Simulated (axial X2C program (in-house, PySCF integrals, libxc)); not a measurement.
## ZrSi: relativistic diatomic calculation

System: ZrSi, single determinant with M_S = 2 and |Λ| = 2.
Method: M06, spin-free X2C-1e, Zr dyall-cv3z, Si dyall-v3z (cores contracted) (axial X2C program (in-house, PySCF integrals, libxc)).

The input:
```
{"zs": [40, 14], "q": 0, "bas": ["dyall-cv3z", "dyall-v3z"], "levels": ["PBE0", "HF", "M06"], "cc": true, "r0": 2.7, "thr": -1.0, "nmax": 90, "npts": 10, "nst": 2, "ntry": 6}
```

The line is the task of a batch: nuclear charges, charge, bases, the levels to run, a first guess of the distance and further settings. This report covers M06 without spin-orbit coupling. The log is that of the reference distance 2.523 Å.

Launched within a batch (the task file carries these settings):
```bash
python <driver script> task.json out
```

The program's output:
```
spin-free X2C-1e  M06
basis functions 207  fitting functions 1034  grid points 5082
iter        total energy     max residual
   1      -3888.347286357     3.06e-01
   2      -3888.361031721     1.25e-02
   3      -3888.362929627     4.30e-02
   4      -3888.364032865     3.85e-02
   5      -3888.364356760     2.60e-02
   6      -3888.364509938     1.15e-02
   7      -3888.364575548     4.74e-03
   8      -3888.364580375     2.91e-04
   9      -3888.364581704     7.77e-04
  10      -3888.364582057     7.02e-05
  11      -3888.364582121     2.53e-05
  12      -3888.364582127     2.63e-05
  13      -3888.364582127     6.52e-06
converged
one-electron -5603.59456544  Coulomb 1733.82263623  exact exchange -36.01142856  xc functional -100.03633261  nuclear repulsion 117.45510825
```

The points of the curve:

| R (Å) | E (hartree) | dipole (D; origin at the first atom, positive when the second is positive) | highest filled (eV) | lowest empty (eV) |
| --- | --- | --- | --- | --- |
| 2.372 | −3888.358027 | −1.92 | −4.80 | −3.18 |
| 2.447 | −3888.362723 | −2.01 | −4.84 | −3.08 |
| 2.523 | −3888.364582 | −2.08 | −4.85 | −2.99 |
| 2.611 | −3888.364012 | −2.16 | −4.86 | −2.89 |
| 2.700 | −3888.361242 | −2.23 | −4.87 | −2.81 |

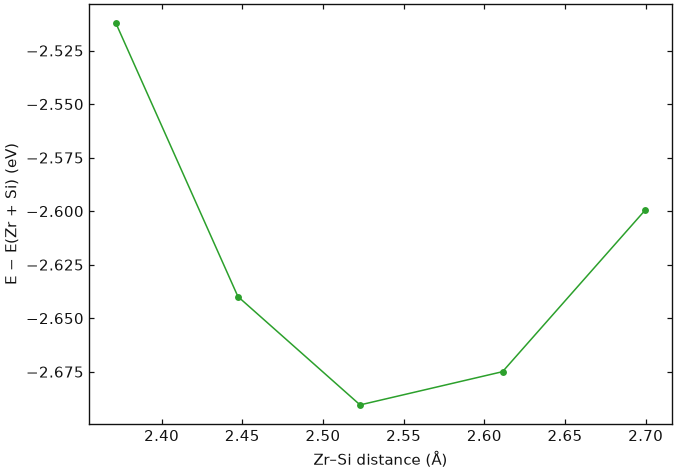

Figure 1. Energy at 5 bond lengths, for one set of occupations held fixed; the line joins the points. A polynomial of degree 3 through 5 points gives rₑ = 2.547 Å, ωₑ = 348.9 cm⁻¹ and Bₑ = 0.1218 cm⁻¹. The minimum lies 2.69 eV below Zr + Si, each computed as one determinant at the same level.

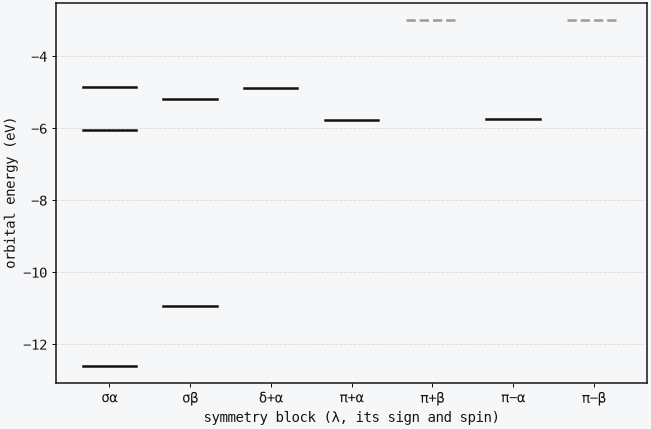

Figure 2. Orbital energies near the frontier at 2.52 Å, filled (solid) and empty (dashed); a label such as π−α means λ = −1 and α spin. The highest filled orbital (σα; 53 % Zr s, 38 % Zr d) lies at −4.85 eV, the lowest empty one (π+β; 45 % Si p, 43 % Zr d) at −2.99 eV.

Key numbers:

- outcome: converged
- bond length rₑ: 2.547 Å
- ωₑ: 348.9 cm⁻¹
- energy at the minimum: −3888.36469 hartree
- depth below the fragments: 2.69 eV
- largest ⟨S²⟩ along the curve: 6.02
- hardware: 1 thread of Intel Xeon (Sapphire Rapids), 16 GiB of memory available, shared host
- wall time: 14 s
- peak memory: 0.57 GiB

Remarks:

Caveats: 5 of the 10 points asked for were kept.
